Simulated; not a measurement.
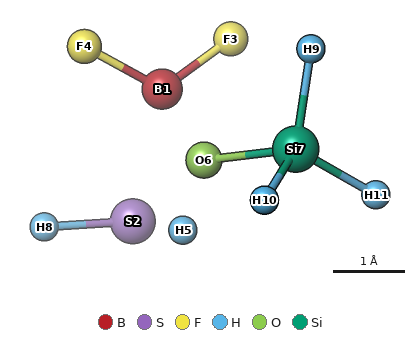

Figure 1. The structure as given in the input (ball-and-stick view, seen at a tilt; atoms are numbered from 1 in the order of the input). Bond lengths as drawn: B–F 1.31 Å, H–S 1.33 Å, H–Si 1.46 Å and O–Si 1.65 Å.

**Molecular dynamics of BSiH5SOF2**

BSiH5SOF2, set up with UKS BHLYP-D4/STO-3G.

It belongs to a series of runs on one base structure; here: dynamics from the start.

**Input file**
```yaml
crystal:
  periodic: [false, false, false]
  atoms:
    - { symbol: B, position_ang: [-1.1822, -0.6985, 0.0306] }
    - { symbol: S, position_ang: [-0.0699, -2.1479, 1.264] }
    - { symbol: F, position_ang: [-1.3416, -1.0701, -1.2185] }
    - { symbol: F, position_ang: [-2.2005, -0.1769, 0.6786] }
    - { symbol: H, position_ang: [0.7244, -0.5832, 0.8982] }
    - { symbol: O, position_ang: [0.2082, 0.3451, 0.1939] }
    - { symbol: Si, position_ang: [0.9677, 1.3287, -0.8847] }
    - { symbol: H, position_ang: [-0.5988, -1.7169, 2.409] }
    - { symbol: H, position_ang: [-0.0427, 1.8438, -1.7963] }
    - { symbol: H, position_ang: [1.5481, 2.3442, -0.0092] }
    - { symbol: H, position_ang: [1.9875, 0.5318, -1.5656] }
magnetization:
  spin_polarized: true
basis:
  gaussian: { orbitals: STO-3G }
hamiltonian:
  xc: bhlyp
  dispersion: d4
md:
  timestep: 0.5
  n_steps: 150
  ensemble: nve
  temperature: 1000.0
  initial_velocities: maxwell_boltzmann
  seed: 751976
```

Hardware: 1 thread of Arm Neoverse V2, 112 GiB of memory available, shared host.

Run as:
```bash
dft run input.yaml --threads 1 --pin off --max-ram 2048MiB --backend cpu --events-out ev --progress --plain --runs-dir out
```

**Log**
```
Error: YAML parse error: error: line 20 column 7: hamiltonian.xc: unknown variant `bhlyp`, expected one of `lda`, `lda-pw`, `pw92`, `pbe`, `pbesol`, `rpbe`, `revpbe`, `blyp`, `pbe0`, `revpbe0`, `b3lyp`, `b3lyp5`, `hse06`, `wpbeh`, `hiss`, `lc_wpbe`, `cam_b3lyp`, `hf`, `r2scan`, `r2scanh`, `r2scan0`, `r2scan50`
  --> <input>:20:7
   |
18 |   gaussian: { orbitals: STO-3G }
19 | hamiltonian:
20 |   xc: bhlyp
   |       ^ hamiltonian.xc: unknown variant `bhlyp`, expected one of `lda`, `lda-pw`, `pw92`, `pbe`, `pbesol`, `rpbe`, `revpbe`, `blyp`, `pbe0`, `revpbe0`, `b3lyp`, `b3lyp5`, `hse06`, `wpbeh`, `hiss`, `lc_wpbe`, `cam_b3lyp`, `hf`, `r2scan`, `r2scanh`, `r2scan0`, `r2scan50`
21 |   dispersion: d4
22 | md:
   |
```

**Outcome**

```csv
quantity,value
outcome,refused by the program
```

The program refused the input: “YAML parse error: error: line 20 column 7: hamiltonian.xc: unknown variant `bhlyp`, expected one of `lda`, `lda-pw`, `pw92`, `pbe`, `pbesol`, `rpbe`, `revpbe`, `blyp`, `pbe0`, `revpbe0`, `b3lyp`, `b3lyp5`, `hse06`, `wpbeh`, `hiss`, `lc_wpbe`, `cam_b3lyp`, `hf`, `r2scan`, `r2scanh`, `r2scan0`, `r2scan50` --> …”

Run time: the BHLYP-D4/STO-3G dynamics run behind this (11 atoms in its input) lasted 0.01 s of wall time on one thread of Arm Neoverse V2. The machine was shared, so the time is rough. The program was a development build.
